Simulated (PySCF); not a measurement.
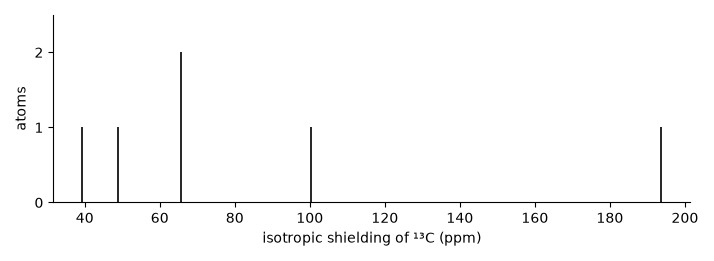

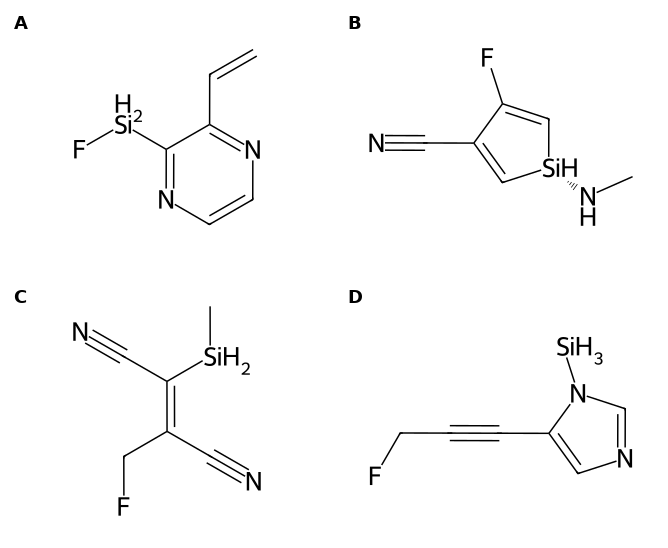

The sticks are computed shieldings of one of the molecules, for one fixed geometry (GFN2-xTB) with near-equal lines merged to their mean. Low shielding means a high chemical shift. Method: GIAO PBE0/pcSseg-1 NMR shielding, non-relativistic, gas phase (PySCF 2.14.0).

Which molecule gives this pattern?

C, `C[SiH2]/C(C#N)=C(\C#N)CF`. Its 6 C atoms give lines at 39.3, 48.8, 65.7 (2 atoms), 100.3, 193.7 ppm.

The geometry is semi-empirical. Around Si such bond lengths and angles can be off by a tenth of an ångström or more and by several degrees, and values that hang on the shape move with them.

Timing: 4 timed runs behind this (PBE0/pcSseg-1 NMR shielding; inputs of 17 atoms) took 72 to 92 s of wall time each, on one thread of Arm Neoverse N1. The hosts were shared with other jobs, which can slow a run.
